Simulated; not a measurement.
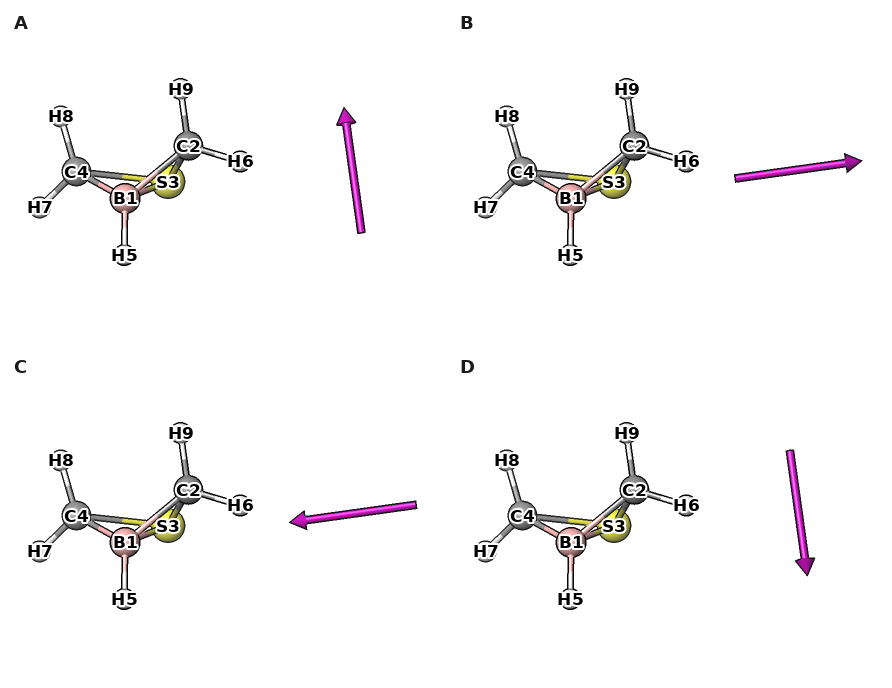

The same molecule four times, each with an arrow. The geometry was computed by an optimisation with PBE0-D4/def2-TZVP. No frequency run is at hand to confirm it as a minimum. Properties computed with RKS PBE0-D4/def2-TZVP.

Which arrow points along the dipole moment, from the negative to the positive end?

Answer. A. The dipole moment is 1.00 D; it points from the side of H5 to the side of H8, H9 (the outermost atoms at the two ends).

The PBE0-D4/def2-TZVP run behind this (9 atoms in its input) took 26 s on 2 threads of Arm Neoverse V2. The host was shared, so the time is rough. The program was a development build.
